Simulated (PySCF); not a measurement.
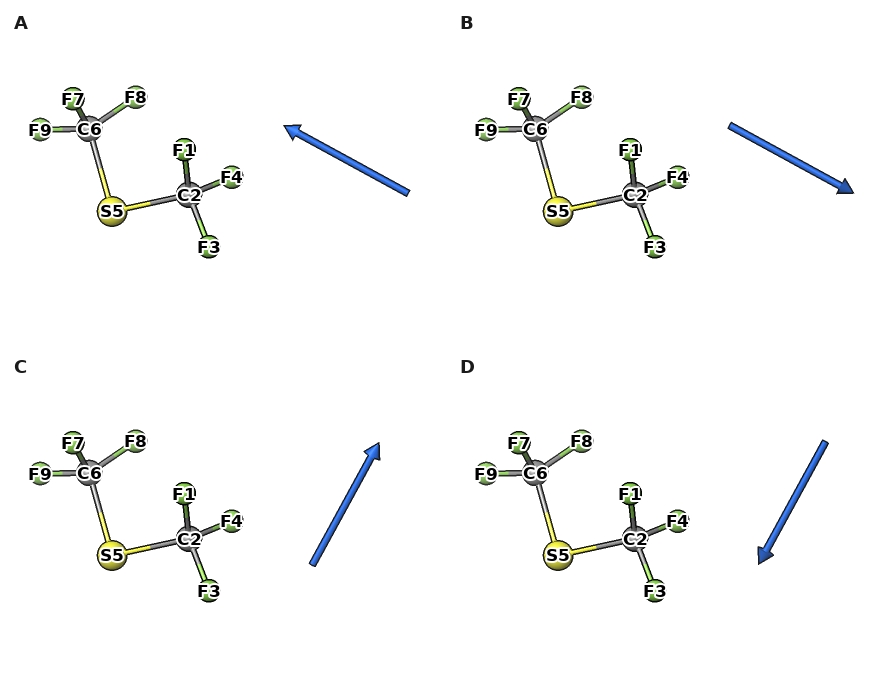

The same molecule four times, each with an arrow. The computed structure is the end point of a GFN2-xTB optimisation. No frequency run is at hand to confirm it as a minimum. Properties computed with PBE0/def2-SVPD, gas phase (PySCF 2.14.0).

Question: Which arrow points along the dipole moment, from the negative to the positive end?

Answer: D. The dipole moment is 0.69 D; it points from the side of F1, F8 to the side of S5 (the outermost atoms at the two ends).

Run time: the TDDFT PBE0/def2-SVPD run behind this (9 atoms in its input) took 26 s (wall time) on one thread (processor not recorded).
